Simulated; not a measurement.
## Run report: C2H8O2Si, molecular dynamics (part 1 of 3)

- system: C2H8O2Si
- method: RKS r2SCAN/6-31G*

It belongs to a series of runs on one base structure; here: dynamics from the highest image of the converged band. Figures and captions count atoms from 1; the log counts them from 0 in places.

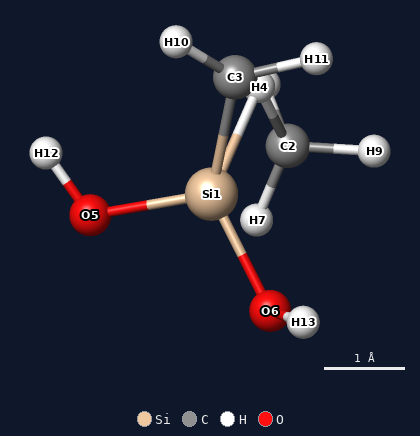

The structure as given in the input (ball-and-stick view, seen at an oblique angle; atoms are numbered from 1 in the order of the input). Bond lengths as drawn: C–H 1.09 to 1.32 Å, C–Si 1.75 Å, H–O 0.97 Å, H–Si 1.70 Å and O–Si 1.65 Å.

Input file:
```yaml
crystal:
  periodic: [false, false, false]
  atoms:
    - { symbol: Si, position_ang: [-0.373798, -0.443999, -0.412649] }
    - { symbol: C, position_ang: [1.108008, 1.083436, 0.017149] }
    - { symbol: C, position_ang: [-0.812986, -0.771964, 1.24835] }
    - { symbol: H, position_ang: [0.184164, 0.577174, 0.820403] }
    - { symbol: O, position_ang: [-1.436991, 0.426108, -1.325771] }
    - { symbol: O, position_ang: [0.586738, -1.278798, -1.470344] }
    - { symbol: H, position_ang: [1.144351, 1.226471, -1.071374] }
    - { symbol: H, position_ang: [0.964653, 2.087386, 0.437901] }
    - { symbol: H, position_ang: [2.063985, 0.669169, 0.349515] }
    - { symbol: H, position_ang: [-1.846434, -0.941275, 1.554723] }
    - { symbol: H, position_ang: [-0.081167, -1.266934, 1.891478] }
    - { symbol: H, position_ang: [-2.128658, 0.852149, -0.799875] }
    - { symbol: H, position_ang: [0.628233, -2.218921, -1.239605] }
basis:
  gaussian: { orbitals: "6-31G*" }
hamiltonian:
  xc: r2scan
md:
  timestep: 0.5
  n_steps: 200
  ensemble: nve
  temperature: 100.0
  initial_velocities: maxwell_boltzmann
  seed: 3484
```

Hardware: 2 threads of Arm Neoverse V1, 24 GiB of memory available, shared host.

Launch command:
```bash
dft run input.yaml --threads 2 --pin off --max-ram 3072MiB --backend cpu --events-out ev --progress --plain --runs-dir out
```

Log:
```
Engine: dft, aarch64-unknown-linux-gnu
Functional definition: r2SCAN
  parameter k0 = 0.174
  parameter k1 = 0.065
  parameter a1 = 4.9479
  exchange = r2scan_x(k0 = k0, k1 = k1, a1 = a1)
  correlation = r2scan_c
1170 factors; their error is unknown
mean field evaluation 1: about -14155.7036 eV, gradient 8.6e1 eV
mean field evaluation 2: about -14138.9569 eV, gradient 1.2e2 eV
mean field evaluation 4: about -14170.4533 eV, gradient 5.3e0 eV
mean field evaluation 8: about -14170.5296 eV, gradient 1.9e-1 eV
mean field evaluation 16: about -14170.4517 eV, gradient 1.8e-4 eV
mean field -14170.45173436 eV, -520.7544961607 hartree, gradient 1.1e-5 eV, S^2 0.000000; 0 other end points of the search recorded, 0 dependent functions left out
the calculation of the forces begins
reference -14170.45174335 eV, -520.7544964911 hartree; 25, 25 occupied and 70, 70 virtual orbitals, 1170 factors
md step     0: t =     0.00 fs  T =   100.0 K  F+E_penalty+E_count = -14170.45173436 eV  E_kin = 0.142186 eV  conserved = -14170.30954837 eV  (29 SCF iters)
these checks for a lower state are left out or cut short: starts, cluster_reference, orbital_swaps, neighbouring_geometries, increment
1170 factors; their error is unknown
mean field -14170.44875750 eV, -520.7543867629 hartree, gradient 8.3e-6 eV, S^2 0.000000; 0 other end points of the search recorded, 0 dependent functions left out
the calculation of the forces begins
reference -14170.44876649 eV, -520.7543870934 hartree; 25, 25 occupied and 70, 70 virtual orbitals, 1170 factors
md step     1: t =     0.50 fs  T =    97.9 K  F+E_penalty+E_count = -14170.44875750 eV  E_kin = 0.139259 eV  conserved = -14170.30949858 eV  (33 SCF iters)
[... from here on the SCF iterations and repeated set-up lines of each step are left out, up to the last step ...]
md step     2: t =     1.00 fs  T =    92.8 K  F+E_penalty+E_count = -14170.44131659 eV  E_kin = 0.131966 eV  conserved = -14170.30935044 eV  (33 SCF iters)
md step     3: t =     1.50 fs  T =    86.2 K  F+E_penalty+E_count = -14170.43173625 eV  E_kin = 0.122568 eV  conserved = -14170.30916801 eV  (32 SCF iters)
md step     4: t =     2.00 fs  T =    80.0 K  F+E_penalty+E_count = -14170.42284926 eV  E_kin = 0.113812 eV  conserved = -14170.30903764 eV  (32 SCF iters)
md step     5: t =     2.50 fs  T =    75.7 K  F+E_penalty+E_count = -14170.41667904 eV  E_kin = 0.107662 eV  conserved = -14170.30901694 eV  (32 SCF iters)
md step     6: t =     3.00 fs  T =    73.5 K  F+E_penalty+E_count = -14170.41356718 eV  E_kin = 0.104468 eV  conserved = -14170.30909880 eV  (33 SCF iters)
md step     7: t =     3.50 fs  T =    72.5 K  F+E_penalty+E_count = -14170.41227335 eV  E_kin = 0.103052 eV  conserved = -14170.30922112 eV  (33 SCF iters)
md step     8: t =     4.00 fs  T =    71.5 K  F+E_penalty+E_count = -14170.41090870 eV  E_kin = 0.101597 eV  conserved = -14170.30931150 eV  (33 SCF iters)
md step     9: t =     4.50 fs  T =    69.4 K  F+E_penalty+E_count = -14170.40804745 eV  E_kin = 0.098719 eV  conserved = -14170.30932797 eV  (32 SCF iters)
md step    10: t =     5.00 fs  T =    66.2 K  F+E_penalty+E_count = -14170.40339313 eV  E_kin = 0.094121 eV  conserved = -14170.30927233 eV  (33 SCF iters)
md step    11: t =     5.50 fs  T =    62.3 K  F+E_penalty+E_count = -14170.39778219 eV  E_kin = 0.088606 eV  conserved = -14170.30917647 eV  (33 SCF iters)
md step    12: t =     6.00 fs  T =    58.8 K  F+E_penalty+E_count = -14170.39269819 eV  E_kin = 0.083615 eV  conserved = -14170.30908300 eV  (33 SCF iters)
md step    13: t =     6.50 fs  T =    56.7 K  F+E_penalty+E_count = -14170.38960343 eV  E_kin = 0.080575 eV  conserved = -14170.30902828 eV  (33 SCF iters)
md step    14: t =     7.00 fs  T =    56.5 K  F+E_penalty+E_count = -14170.38935810 eV  E_kin = 0.080326 eV  conserved = -14170.30903257 eV  (32 SCF iters)
md step    15: t =     7.50 fs  T =    58.2 K  F+E_penalty+E_count = -14170.39189549 eV  E_kin = 0.082801 eV  conserved = -14170.30909497 eV  (32 SCF iters)
md step    16: t =     8.00 fs  T =    61.2 K  F+E_penalty+E_count = -14170.39624116 eV  E_kin = 0.087049 eV  conserved = -14170.30919227 eV  (33 SCF iters)
md step    17: t =     8.50 fs  T =    64.4 K  F+E_penalty+E_count = -14170.40088741 eV  E_kin = 0.091603 eV  conserved = -14170.30928420 eV  (30 SCF iters)
md step    18: t =     9.00 fs  T =    66.9 K  F+E_penalty+E_count = -14170.40442739 eV  E_kin = 0.095099 eV  conserved = -14170.30932836 eV  (31 SCF iters)
md step    19: t =     9.50 fs  T =    68.2 K  F+E_penalty+E_count = -14170.40620553 eV  E_kin = 0.096903 eV  conserved = -14170.30930262 eV  (32 SCF iters)
md step    20: t =    10.00 fs  T =    68.5 K  F+E_penalty+E_count = -14170.40663804 eV  E_kin = 0.097414 eV  conserved = -14170.30922392 eV  (32 SCF iters)
md step    21: t =    10.50 fs  T =    68.8 K  F+E_penalty+E_count = -14170.40693945 eV  E_kin = 0.097796 eV  conserved = -14170.30914334 eV  (32 SCF iters)
md step    22: t =    11.00 fs  T =    69.8 K  F+E_penalty+E_count = -14170.40834360 eV  E_kin = 0.099230 eV  conserved = -14170.30911331 eV  (32 SCF iters)
md step    23: t =    11.50 fs  T =    71.9 K  F+E_penalty+E_count = -14170.41131731 eV  E_kin = 0.102169 eV  conserved = -14170.30914820 eV  (32 SCF iters)
md step    24: t =    12.00 fs  T =    74.6 K  F+E_penalty+E_count = -14170.41534346 eV  E_kin = 0.106129 eV  conserved = -14170.30921434 eV  (33 SCF iters)
md step    25: t =    12.50 fs  T =    77.5 K  F+E_penalty+E_count = -14170.41942128 eV  E_kin = 0.110163 eV  conserved = -14170.30925811 eV  (31 SCF iters)
md step    26: t =    13.00 fs  T =    79.9 K  F+E_penalty+E_count = -14170.42287279 eV  E_kin = 0.113627 eV  conserved = -14170.30924547 eV  (31 SCF iters)
md step    27: t =    13.50 fs  T =    82.1 K  F+E_penalty+E_count = -14170.42586974 eV  E_kin = 0.116689 eV  conserved = -14170.30918086 eV  (31 SCF iters)
md step    28: t =    14.00 fs  T =    84.6 K  F+E_penalty+E_count = -14170.42939095 eV  E_kin = 0.120294 eV  conserved = -14170.30909663 eV  (31 SCF iters)
md step    29: t =    14.50 fs  T =    88.4 K  F+E_penalty+E_count = -14170.43473745 eV  E_kin = 0.125706 eV  conserved = -14170.30903191 eV  (31 SCF iters)
md step    30: t =    15.00 fs  T =    94.2 K  F+E_penalty+E_count = -14170.44292591 eV  E_kin = 0.133911 eV  conserved = -14170.30901462 eV  (31 SCF iters)
md step    31: t =    15.50 fs  T =   102.1 K  F+E_penalty+E_count = -14170.45424085 eV  E_kin = 0.145186 eV  conserved = -14170.30905437 eV  (31 SCF iters)
md step    32: t =    16.00 fs  T =   111.8 K  F+E_penalty+E_count = -14170.46807906 eV  E_kin = 0.158938 eV  conserved = -14170.30914108 eV  (31 SCF iters)
md step    33: t =    16.50 fs  T =   122.3 K  F+E_penalty+E_count = -14170.48310847 eV  E_kin = 0.173860 eV  conserved = -14170.30924879 eV  (32 SCF iters)
md step    34: t =    17.00 fs  T =   132.5 K  F+E_penalty+E_count = -14170.49768995 eV  E_kin = 0.188349 eV  conserved = -14170.30934087 eV  (32 SCF iters)
md step    35: t =    17.50 fs  T =   141.4 K  F+E_penalty+E_count = -14170.51046185 eV  E_kin = 0.201081 eV  conserved = -14170.30938121 eV  (32 SCF iters)
md step    36: t =    18.00 fs  T =   148.8 K  F+E_penalty+E_count = -14170.52090474 eV  E_kin = 0.211554 eV  conserved = -14170.30935034 eV  (29 SCF iters)
md step    37: t =    18.50 fs  T =   155.0 K  F+E_penalty+E_count = -14170.52962780 eV  E_kin = 0.220366 eV  conserved = -14170.30926183 eV  (31 SCF iters)
md step    38: t =    19.00 fs  T =   161.0 K  F+E_penalty+E_count = -14170.53813444 eV  E_kin = 0.228969 eV  conserved = -14170.30916534 eV  (31 SCF iters)
md step    39: t =    19.50 fs  T =   168.0 K  F+E_penalty+E_count = -14170.54804821 eV  E_kin = 0.238926 eV  conserved = -14170.30912205 eV  (31 SCF iters)
md step    40: t =    20.00 fs  T =   176.5 K  F+E_penalty+E_count = -14170.56017659 eV  E_kin = 0.251013 eV  conserved = -14170.30916406 eV  (31 SCF iters)
md step    41: t =    20.50 fs  T =   186.2 K  F+E_penalty+E_count = -14170.57403081 eV  E_kin = 0.264765 eV  conserved = -14170.30926576 eV  (31 SCF iters)
md step    42: t =    21.00 fs  T =   196.1 K  F+E_penalty+E_count = -14170.58820376 eV  E_kin = 0.278845 eV  conserved = -14170.30935883 eV  (31 SCF iters)
md step    43: t =    21.50 fs  T =   205.4 K  F+E_penalty+E_count = -14170.60138881 eV  E_kin = 0.292009 eV  conserved = -14170.30937954 eV  (31 SCF iters)
md step    44: t =    22.00 fs  T =   213.8 K  F+E_penalty+E_count = -14170.61334645 eV  E_kin = 0.304037 eV  conserved = -14170.30930925 eV  (31 SCF iters)
md step    45: t =    22.50 fs  T =   222.3 K  F+E_penalty+E_count = -14170.62520292 eV  E_kin = 0.316021 eV  conserved = -14170.30918164 eV  (31 SCF iters)
md step    46: t =    23.00 fs  T =   232.0 K  F+E_penalty+E_count = -14170.63895767 eV  E_kin = 0.329900 eV  conserved = -14170.30905815 eV  (31 SCF iters)
md step    47: t =    23.50 fs  T =   244.4 K  F+E_penalty+E_count = -14170.65654819 eV  E_kin = 0.347552 eV  conserved = -14170.30899582 eV  (31 SCF iters)
md step    48: t =    24.00 fs  T =   260.2 K  F+E_penalty+E_count = -14170.67896625 eV  E_kin = 0.369943 eV  conserved = -14170.30902326 eV  (31 SCF iters)
md step    49: t =    24.50 fs  T =   279.0 K  F+E_penalty+E_count = -14170.70579119 eV  E_kin = 0.396655 eV  conserved = -14170.30913610 eV  (31 SCF iters)
md step    50: t =    25.00 fs  T =   299.6 K  F+E_penalty+E_count = -14170.73525145 eV  E_kin = 0.425951 eV  conserved = -14170.30930092 eV  (31 SCF iters)
md step    51: t =    25.50 fs  T =   320.2 K  F+E_penalty+E_count = -14170.76474820 eV  E_kin = 0.455282 eV  conserved = -14170.30946667 eV  (31 SCF iters)
md step    52: t =    26.00 fs  T =   339.1 K  F+E_penalty+E_count = -14170.79166802 eV  E_kin = 0.482090 eV  conserved = -14170.30957781 eV  (31 SCF iters)
md step    53: t =    26.50 fs  T =   354.9 K  F+E_penalty+E_count = -14170.81426718 eV  E_kin = 0.504677 eV  conserved = -14170.30959003 eV  (31 SCF iters)
md step    54: t =    27.00 fs  T =   367.7 K  F+E_penalty+E_count = -14170.83236196 eV  E_kin = 0.522873 eV  conserved = -14170.30948885 eV  (31 SCF iters)
md step    55: t =    27.50 fs  T =   378.5 K  F+E_penalty+E_count = -14170.84752868 eV  E_kin = 0.538222 eV  conserved = -14170.30930622 eV  (29 SCF iters)
md step    56: t =    28.00 fs  T =   389.3 K  F+E_penalty+E_count = -14170.86259502 eV  E_kin = 0.553481 eV  conserved = -14170.30911440 eV  (31 SCF iters)
md step    57: t =    28.50 fs  T =   401.9 K  F+E_penalty+E_count = -14170.88051040 eV  E_kin = 0.571514 eV  conserved = -14170.30899654 eV  (31 SCF iters)
md step    58: t =    29.00 fs  T =   417.8 K  F+E_penalty+E_count = -14170.90306923 eV  E_kin = 0.594067 eV  conserved = -14170.30900266 eV  (30 SCF iters)
md step    59: t =    29.50 fs  T =   436.8 K  F+E_penalty+E_count = -14170.93015106 eV  E_kin = 0.621028 eV  conserved = -14170.30912309 eV  (30 SCF iters)
md step    60: t =    30.00 fs  T =   457.5 K  F+E_penalty+E_count = -14170.95986357 eV  E_kin = 0.650563 eV  conserved = -14170.30930096 eV  (31 SCF iters)
md step    61: t =    30.50 fs  T =   478.2 K  F+E_penalty+E_count = -14170.98941192 eV  E_kin = 0.679943 eV  conserved = -14170.30946862 eV  (31 SCF iters)
md step    62: t =    31.00 fs  T =   496.9 K  F+E_penalty+E_count = -14171.01616079 eV  E_kin = 0.706584 eV  conserved = -14170.30957634 eV  (31 SCF iters)
md step    63: t =    31.50 fs  T =   512.6 K  F+E_penalty+E_count = -14171.03843947 eV  E_kin = 0.728840 eV  conserved = -14170.30959937 eV  (31 SCF iters)
md step    64: t =    32.00 fs  T =   525.0 K  F+E_penalty+E_count = -14171.05594785 eV  E_kin = 0.746414 eV  conserved = -14170.30953358 eV  (31 SCF iters)
md step    65: t =    32.50 fs  T =   534.8 K  F+E_penalty+E_count = -14171.06981400 eV  E_kin = 0.760421 eV  conserved = -14170.30939270 eV  (30 SCF iters)
md step    66: t =    33.00 fs  T =   543.7 K  F+E_penalty+E_count = -14171.08233782 eV  E_kin = 0.773124 eV  conserved = -14170.30921363 eV  (30 SCF iters)
md step    67: t =    33.50 fs  T =   553.7 K  F+E_penalty+E_count = -14171.09637301 eV  E_kin = 0.787317 eV  conserved = -14170.30905627 eV  (30 SCF iters)
md step    68: t =    34.00 fs  T =   566.4 K  F+E_penalty+E_count = -14171.11438019 eV  E_kin = 0.805394 eV  conserved = -14170.30898624 eV  (31 SCF iters)
md step    69: t =    34.50 fs  T =   582.6 K  F+E_penalty+E_count = -14171.13743400 eV  E_kin = 0.828394 eV  conserved = -14170.30903968 eV  (31 SCF iters)
md step    70: t =    35.00 fs  T =   601.7 K  F+E_penalty+E_count = -14171.16470018 eV  E_kin = 0.855506 eV  conserved = -14170.30919434 eV  (33 SCF iters)
md step    71: t =    35.50 fs  T =   622.0 K  F+E_penalty+E_count = -14171.19379782 eV  E_kin = 0.884424 eV  conserved = -14170.30937376 eV  (32 SCF iters)
md step    72: t =    36.00 fs  T =   641.7 K  F+E_penalty+E_count = -14171.22195669 eV  E_kin = 0.912464 eV  conserved = -14170.30949237 eV  (33 SCF iters)
md step    73: t =    36.50 fs  T =   659.6 K  F+E_penalty+E_count = -14171.24729923 eV  E_kin = 0.937789 eV  conserved = -14170.30951005 eV  (32 SCF iters)
md step    74: t =    37.00 fs  T =   675.2 K  F+E_penalty+E_count = -14171.26945173 eV  E_kin = 0.959999 eV  conserved = -14170.30945230 eV  (29 SCF iters)
md step    75: t =    37.50 fs  T =   689.1 K  F+E_penalty+E_count = -14171.28918994 eV  E_kin = 0.979809 eV  conserved = -14170.30938071 eV  (31 SCF iters)
md step    76: t =    38.00 fs  T =   702.0 K  F+E_penalty+E_count = -14171.30754979 eV  E_kin = 0.998210 eV  conserved = -14170.30933981 eV  (31 SCF iters)
md step    77: t =    38.50 fs  T =   714.4 K  F+E_penalty+E_count = -14171.32516009 eV  E_kin = 1.015829 eV  conserved = -14170.30933130 eV  (31 SCF iters)
md step    78: t =    39.00 fs  T =   726.4 K  F+E_penalty+E_count = -14171.34219810 eV  E_kin = 1.032870 eV  conserved = -14170.30932775 eV  (31 SCF iters)
md step    79: t =    39.50 fs  T =   738.1 K  F+E_penalty+E_count = -14171.35876498 eV  E_kin = 1.049456 eV  conserved = -14170.30930933 eV  (31 SCF iters)
md step    80: t =    40.00 fs  T =   749.6 K  F+E_penalty+E_count = -14171.37517350 eV  E_kin = 1.065891 eV  conserved = -14170.30928234 eV  (31 SCF iters)
md step    81: t =    40.50 fs  T =   761.4 K  F+E_penalty+E_count = -14171.39185616 eV  E_kin = 1.082584 eV  conserved = -14170.30927202 eV  (31 SCF iters)
md step    82: t =    41.00 fs  T =   773.4 K  F+E_penalty+E_count = -14171.40898339 eV  E_kin = 1.099680 eV  conserved = -14170.30930316 eV  (31 SCF iters)
md step    83: t =    41.50 fs  T =   785.4 K  F+E_penalty+E_count = -14171.42609290 eV  E_kin = 1.116712 eV  conserved = -14170.30938090 eV  (31 SCF iters)
md step    84: t =    42.00 fs  T =   796.5 K  F+E_penalty+E_count = -14171.44200976 eV  E_kin = 1.132525 eV  conserved = -14170.30948479 eV  (32 SCF iters)
md step    85: t =    42.50 fs  T =   805.7 K  F+E_penalty+E_count = -14171.45516940 eV  E_kin = 1.145598 eV  conserved = -14170.30957171 eV  (32 SCF iters)
md step    86: t =    43.00 fs  T =   812.1 K  F+E_penalty+E_count = -14171.46427522 eV  E_kin = 1.154681 eV  conserved = -14170.30959442 eV  (32 SCF iters)
md step    87: t =    43.50 fs  T =   815.5 K  F+E_penalty+E_count = -14171.46902260 eV  E_kin = 1.159499 eV  conserved = -14170.30952333 eV  (32 SCF iters)
md step    88: t =    44.00 fs  T =   816.7 K  F+E_penalty+E_count = -14171.47054425 eV  E_kin = 1.161178 eV  conserved = -14170.30936657 eV  (32 SCF iters)
md step    89: t =    44.50 fs  T =   817.3 K  F+E_penalty+E_count = -14171.47127929 eV  E_kin = 1.162105 eV  conserved = -14170.30917420 eV  (32 SCF iters)
```

Run time: the r2SCAN/6-31G* dynamics run behind this (13 atoms in its input) took 12 min (wall time) on 2 threads of Arm Neoverse V1. The machine was shared, and the program was a development build.
